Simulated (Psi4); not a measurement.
# Single-point calculation of SiNH$_{2}$F$_{2}$

The run: single-point calculation of SiNH$_{2}$F$_{2}$, multiplicity 2, SMILES [NH][SiH](F)F. Method and program: B3LYP/6-311+G**, UKS (Psi4 1.11).

The geometry comes from this level: PBE0-D4/def2-TZVP.

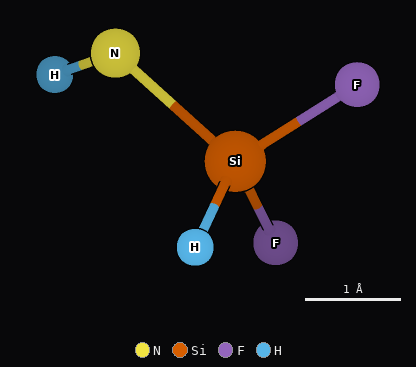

The input geometry (ball-and-stick view, seen at a tilt).

**Input file (f2h2nsi.py)**
```python
import psi4

psi4.set_memory('1600 MB')
psi4.set_num_threads(1)
psi4.core.set_output_file('psi4.out', False)

mol = psi4.geometry("""
0 2
N     -0.025400     1.001700    -0.903700
Si     0.188000    -0.244900     0.273000
F      1.578700    -0.941400    -0.004700
F     -0.908600    -1.390200     0.207400
H     -0.977800     1.156700    -1.236500
H      0.187200     0.354100     1.618300
units angstrom
symmetry c1
""")

psi4.set_options({
    'basis': '6-311+G**',
    'reference': 'uks',
    'scf_type': 'df',
    'damping_percentage': 30,
})

energy_value = psi4.energy('b3lyp', molecule=mol)
print(f'total energy {energy_value:.8f} hartree = {energy_value * 27.211386:.5f} eV')
```

Machine: 1 thread of Intel Xeon (Sapphire Rapids), 16 GiB of memory available, shared host.

Run as:
```bash
python f2h2nsi.py
```

**Log**
```
=> Loading Basis Set <=

    Name: 6-311+G**
    Role: ORBITAL
    Keyword: BASIS

         ---------------------------------------------------------
                                   SCF
                              UKS Reference
                        1 Threads,   1525 MiB Core
         ---------------------------------------------------------

  ==> Geometry <==

    Molecular point group: c1
    Full point group: C1

    Geometry (in Angstrom), charge = 0, multiplicity = 2:

       Center              X                  Y                   Z               Mass
    ------------   -----------------  -----------------  -----------------  -----------------
         N           -0.230760690829     1.435870729442    -0.894173353956    14.003074004430
         SI          -0.017360690829     0.189270729442     0.282526646044    27.976926534650
         F            1.373339309171    -0.507229270558     0.004826646044    18.998403162730
         F           -1.113960690829    -0.956029270558     0.216926646044    18.998403162730
         H           -1.183160690829     1.590870729442    -1.226973353956     1.007825032230
         H           -0.018160690829     0.788270729442     1.627826646044     1.007825032230

  Running in c1 symmetry.

  Rotational constants: A =      0.23946  B =      0.22821  C =      0.13326 [cm^-1]
  Rotational constants: A =   7178.93790  B =   6841.48720  C =   3994.93146 [MHz]
  Nuclear repulsion =  175.745953143268252

  Charge       = 0
  Multiplicity = 2
  Electrons    = 41
  Nalpha       = 21
  Nbeta        = 20

  ==> Algorithm <==

  SCF Algorithm Type is DF.
  DIIS enabled.
  MOM disabled.
  Fractional occupation disabled.
  Guess Type is SAD.
  Energy threshold   = 1.00e-06
  Density threshold  = 1.00e-06
  Integral threshold = 1.00e-12

  ==> Primary Basis <==

  Basis Set: 6-311+G**
    Blend: 6-311+G**
    Number of shells: 52
    Number of basis functions: 108
    Number of Cartesian functions: 112
    Spherical Harmonics?: true
    Max angular momentum: 2

  ==> DFT Potential <==

   => LibXC <=

    Version 7.1.2

   => Composite Functional: B3LYP <=

    B3LYP Hyb-GGA Exchange-Correlation Functional

    Deriv               =              1
    GGA                 =           TRUE
    Meta                =          FALSE

    Exchange Hybrid     =           TRUE
    MP2 Hybrid          =          FALSE

   => Exchange Functionals <=

    0.0800   Slater exchange
    0.7200         Becke 88

   => Exact (HF) Exchange <=

    0.2000               HF

   => Correlation Functionals <=

    0.1900   Vosko, Wilk & Nusair (VWN5_RPA)
    0.8100   Lee, Yang & Parr

   => LibXC Density Thresholds  <==

    XC_HYB_GGA_XC_B3LYP:  1.00E-15

   => Molecular Quadrature <=

    Radial Scheme          =       TREUTLER
    Pruning Scheme         =           NONE
    Nuclear Scheme         =       TREUTLER

    Blocking Scheme        =         OCTREE
    BS radius alpha        =              1
    Pruning alpha          =              1
    Radial Points          =             75
    Spherical Points       =            302
    Total Points           =         131685
    Total Blocks           =           1054
    Max Points             =            256
    Max Functions          =            108
    Weights Tolerance      =       1.00E-15

   => Loading Basis Set <=

    Name: (6-311+G** AUX)
    Role: JKFIT
    Keyword: DF_BASIS_SCF

  ==> Integral Setup <==

  DFHelper Memory: AOs need 0.048 GiB; user supplied 0.813 GiB.
  SCF_SUBTYPE=INCORE selected. In-core MEM_DF algorithm will be used.
  Using in-core AOs.

  ==> MemDFJK: Density-Fitted J/K Matrices <==

    J tasked:                   Yes
    K tasked:                   Yes
    wK tasked:                   No
    Memory [MiB]:               832
    Algorithm:                 Core
    Schwarz Cutoff:           1E-12
    Mask sparsity (%):       2.1091
    Fitting Condition:        1E-10

   => Auxiliary Basis Set <=

  Basis Set: (6-311+G** AUX)
    Blend: HEAVY-AUG-CC-PVTZ-JKFIT
    Number of shells: 152
    Number of basis functions: 518
    Number of Cartesian functions: 643
    Spherical Harmonics?: true
    Max angular momentum: 4

  Cached 100.0% of DFT collocation blocks in 0.304 [GiB].

  Minimum eigenvalue in the overlap matrix is 1.2534380212E-03.
  Reciprocal condition number of the overlap matrix is 1.7768231504E-04.
    Using symmetric orthogonalization.

  ==> Pre-Iterations <==

  SCF Guess: Superposition of Atomic Densities via on-the-fly atomic UHF (no occupation information).

   -------------------------
    Irrep   Nso     Nmo
   -------------------------
     A        108     108
   -------------------------
    Total     108     108
   -------------------------

  ==> Iterations <==

                           Total Energy        Delta E     RMS |[F,P]|

   @DF-UKS iter SAD:  -544.67343604175585   -5.44673e+02   0.00000e+00
   @DF-UKS iter   1:  -545.03410914710526   -3.60673e-01   8.06714e-03 DIIS/ADIIS
   @DF-UKS iter   2:  -544.63189758460601    4.02212e-01   1.16705e-02 DIIS/ADIIS/DAMP=30%
   @DF-UKS iter   3:  -543.85120710624096    7.80690e-01   1.19154e-03 DIIS/ADIIS/DAMP=30%
   @DF-UKS iter   4:  -544.97700199032488   -1.12579e+00   2.31341e-03 DIIS/ADIIS/DAMP=30%
   @DF-UKS iter   5:  -545.17618641406034   -1.99184e-01   1.40971e-03 DIIS/ADIIS/DAMP=30%
   @DF-UKS iter   6:  -545.21790862826685   -4.17222e-02   9.67886e-04 DIIS/ADIIS/DAMP=30%
   @DF-UKS iter   7:  -545.19165371524139    2.62549e-02   2.39547e-04 DIIS/ADIIS/DAMP=30%
   @DF-UKS iter   8:  -545.30184388861051   -1.10190e-01   2.54710e-04 DIIS/ADIIS/DAMP=30%
   @DF-UKS iter   9:  -545.29949486291673    2.34903e-03   1.57982e-04 DIIS/ADIIS/DAMP=30%
   @DF-UKS iter  10:  -545.30159654198326   -2.10168e-03   7.19621e-05 DIIS/DAMP=30%
   @DF-UKS iter  11:  -545.30579103994148   -4.19450e-03   1.01590e-05 DIIS/DAMP=30%
   @DF-UKS iter  12:  -545.31150922135942   -5.71818e-03   1.31065e-05 DIIS/DAMP=30%
   @DF-UKS iter  13:  -545.31301666435172   -1.50744e-03   1.55814e-05 DIIS/DAMP=30%
   @DF-UKS iter  14:  -545.31561051491008   -2.59385e-03   4.18492e-06 DIIS/DAMP=30%
   @DF-UKS iter  15:  -545.31515829517059    4.52220e-04   1.36651e-06 DIIS/DAMP=30%
   @DF-UKS iter  16:  -545.31498432844955    1.73967e-04   6.63196e-07 DIIS/DAMP=30%
   @DF-UKS iter  17:  -545.31478112674063    2.03202e-04   4.26830e-07 DIIS/DAMP=30%
   @DF-UKS iter  18:  -545.31469833124413    8.27955e-05   1.74706e-07 DIIS/DAMP=30%
   @DF-UKS iter  19:  -545.31470889759487   -1.05664e-05   3.40679e-07 DIIS/DAMP=30%
   @DF-UKS iter  20:  -545.31475025109467   -4.13535e-05   1.34543e-07 DIIS/DAMP=30%
   @DF-UKS iter  21:  -545.31475041178476   -1.60690e-07   6.92228e-08 DIIS/DAMP=30%
  Energy and wave function converged.

  ==> Post-Iterations <==

   Electrons on quadrature grid:
      Nalpha   =   20.9999848202 ; deviation = -1.518e-05
      Nbeta    =   19.9999849168 ; deviation = -1.508e-05
      Ntotal   =   40.9999697370 ; deviation = -3.026e-05

   @Spin Contamination Metric:   2.922939058E-03
   @S^2 Expected:                7.500000000E-01
   @S^2 Observed:                7.529229391E-01
   @S   Expected:                5.000000000E-01
   @S   Observed:                5.000000000E-01

    Orbital Energies [Eh]
    ---------------------

    Alpha Occupied:

       1A    -66.196325     2A    -24.695964     3A    -24.693190
       4A    -14.367691     5A     -5.364350     6A     -3.725004
       7A     -3.722971     8A     -3.720593     9A     -1.231520
      10A     -1.211902    11A     -0.881579    12A     -0.595035
      13A     -0.524162    14A     -0.509337    15A     -0.500291
      16A     -0.468329    17A     -0.455236    18A     -0.442789
      19A     -0.406393    20A     -0.355329    21A     -0.338955

    Alpha Virtual:

      22A     -0.011070    23A      0.010595    24A      0.013979
      25A      0.019314    26A      0.058541    27A      0.080826
      28A      0.098511    29A      0.105086    30A      0.123748
      31A      0.125745    32A      0.139320    33A      0.168315
      34A      0.187403    35A      0.214058    36A      0.241795
      37A      0.261201    38A      0.273846    39A      0.287509
      40A      0.293361    41A      0.308084    42A      0.318633
      43A      0.326738    44A      0.381163    45A      0.403038
      46A      0.426240    47A      0.485806    48A      0.569861
      49A      0.602198    50A      0.639266    51A      0.716985
      52A      0.778111    53A      0.826807    54A      0.846990
      55A      0.909938    56A      0.950679    57A      1.075489
      58A      1.173381    59A      1.177014    60A      1.217359
      61A      1.254780    62A      1.273159    63A      1.300515
      64A      1.356764    65A      1.372886    66A      1.383015
      67A      1.391276    68A      1.481631    69A      1.528088
      70A      1.560991    71A      1.874083    72A      1.934966
      73A      1.949865    74A      1.995897    75A      2.077124
      76A      2.241926    77A      2.288989    78A      2.494582
      79A      2.570945    80A      2.621259    81A      2.922948
      82A      3.724012    83A      3.744108    84A      3.748902
      85A      3.755467    86A      3.756020    87A      3.765669
      88A      3.816294    89A      3.824074    90A      3.856929
      91A      3.901304    92A      4.092333    93A      4.237646
      94A      4.358002    95A      5.713159    96A      6.259504
      97A      6.268778    98A      6.299760    99A      6.332422
     100A      6.351583   101A      6.360636   102A     11.367161
     103A     11.416506   104A     11.422908   105A     35.369692
     106A     66.755017   107A     66.770436   108A    141.127182

    Beta Occupied:

       1A    -66.196494     2A    -24.695904     3A    -24.692942
       4A    -14.349326     5A     -5.364529     6A     -3.725172
       7A     -3.723167     8A     -3.720845     9A     -1.231096
      10A     -1.211473    11A     -0.830372    12A     -0.591500
      13A     -0.521664    14A     -0.504663    15A     -0.496274
      16A     -0.464197    17A     -0.453028    18A     -0.441845
      19A     -0.395341    20A     -0.318754

    Beta Virtual:

      21A     -0.177964    22A     -0.007609    23A      0.012652
      24A      0.018281    25A      0.020085    26A      0.059259
      27A      0.082130    28A      0.106660    29A      0.112172
      30A      0.127403    31A      0.127787    32A      0.154382
      33A      0.171769    34A      0.193479    35A      0.214279
      36A      0.242782    37A      0.262370    38A      0.276115
      39A      0.288236    40A      0.293582    41A      0.310226
      42A      0.318727    43A      0.329643    44A      0.382250
      45A      0.403757    46A      0.428510    47A      0.489025
      48A      0.572791    49A      0.612298    50A      0.645296
      51A      0.725087    52A      0.827819    53A      0.840275
      54A      0.854685    55A      0.917515    56A      0.951389
      57A      1.096361    58A      1.175129    59A      1.181669
      60A      1.221207    61A      1.261000    62A      1.287733
      63A      1.301985    64A      1.357769    65A      1.378394
      66A      1.383463    67A      1.392139    68A      1.486894
      69A      1.531818    70A      1.567178    71A      1.893983
      72A      1.936009    73A      1.964801    74A      2.002441
      75A      2.124739    76A      2.281011    77A      2.342482
      78A      2.504566    79A      2.584384    80A      2.629131
      81A      2.941385    82A      3.745703    83A      3.749238
      84A      3.755360    85A      3.756034    86A      3.765834
      87A      3.808788    88A      3.818481    89A      3.826740
      90A      3.868535    91A      3.904268    92A      4.095146
      93A      4.238123    94A      4.376855    95A      5.713693
      96A      6.259649    97A      6.268949    98A      6.299860
      99A      6.332973   100A      6.351685   101A      6.361133
     102A     11.367241   103A     11.416496   104A     11.422794
     105A     35.389500   106A     66.755161   107A     66.770597
     108A    141.127024

    Final Occupation by Irrep:
              A
    DOCC [    20 ]
    SOCC [     1 ]
    NA   [    21 ]
    NB   [    20 ]

  @DF-UKS Final Energy:  -545.31475041178476

   => Energetics <=

    Nuclear Repulsion Energy =            175.7459531432682525
    One-Electron Energy =               -1105.1159742710228784
    Two-Electron Energy =                 424.1315321663564077
    DFT Exchange-Correlation Energy =     -40.0762614503865535
    Empirical Dispersion Energy =           0.0000000000000000
    VV10 Nonlocal Energy =                  0.0000000000000000
    Total Energy =                       -545.3147504117847575

  UHF NO Occupations:
  HONO-2 :   19  A 1.9997327
  HONO-1 :   20  A 1.9991606
  HONO-0 :   21  A 1.0000000
  LUNO+0 :   22  A 0.0008394
  LUNO+1 :   23  A 0.0002673
  LUNO+2 :   24  A 0.0002052
  LUNO+3 :   25  A 0.0001470

Computation Completed

Properties will be evaluated at   0.000000,   0.000000,   0.000000 [a0]

Properties computed using the SCF density matrix

 Multipole Moments:

 ------------------------------------------------------------------------------------
     Multipole            Electronic (a.u.)      Nuclear  (a.u.)        Total (a.u.)
 ------------------------------------------------------------------------------------

 L = 1.  Multiply by 2.5417464519 to convert [e a0] to [Debye]
 Dipole X            :          0.6969319           -1.3705963           -0.6736644
 Dipole Y            :         -3.1643398            3.6106995            0.4463598
 Dipole Z            :          0.0022096            0.1753524            0.1775620
 Magnitude           :                                                    0.8273990

 ------------------------------------------------------------------------------------

	total time  =         15 seconds =       0.25 minutes
```

**Standard output**
```
total energy -545.31475041 hartree = -14838.77016 eV
```

**Summary**

```json
{"quantity": "outcome", "value": "converged"}
{"quantity": "total energy", "value": "−545.314750 hartree"}
{"quantity": "basis functions", "value": "108"}
{"quantity": "⟨S²⟩", "value": "0.753"}
{"quantity": "dipole moment", "value": "2.10 D"}
{"quantity": "wall time", "value": "17 s"}
{"quantity": "peak memory", "value": "0.56 GiB"}
```
